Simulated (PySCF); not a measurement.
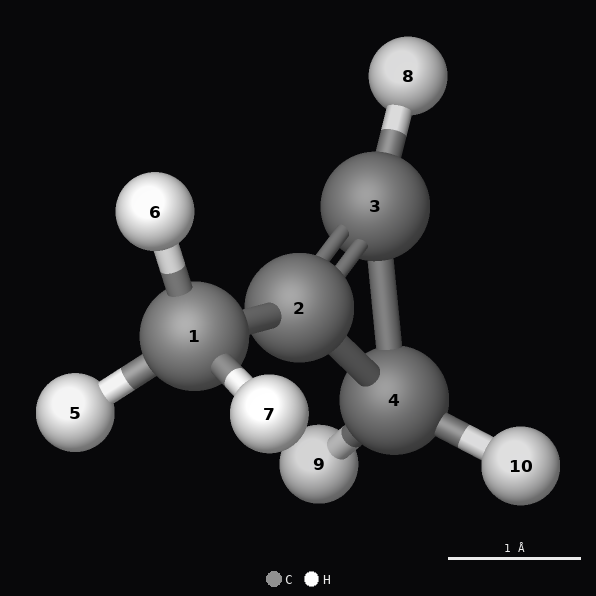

Atoms carry their numbers in the input. Computed geometry: PBE0-D3(BJ)/def2-SVP optimisation. No frequency run is at hand to confirm it as a minimum.

Which atoms are bonded, and how long are the bonds?

```tsv
bond	length (Å)	order
C1–C2	1.470	single
C1–H5	1.102	single
C1–H6	1.099	single
C1–H7	1.102	single
C2–C3	1.299	double
C2–C4	1.501	single
C3–C4	1.500	single
C3–H8	1.087	single
C4–H9	1.104	single
C4–H10	1.104	single
```

Time and hardware: the PBE0-D3(BJ)/def2-SVP geometry optimisation behind this (10 atoms in its input) needed 4.9 s of wall time on one thread of Arm Neoverse V2, with a peak memory of 0.36 GiB. The host was shared, so the time is rough.
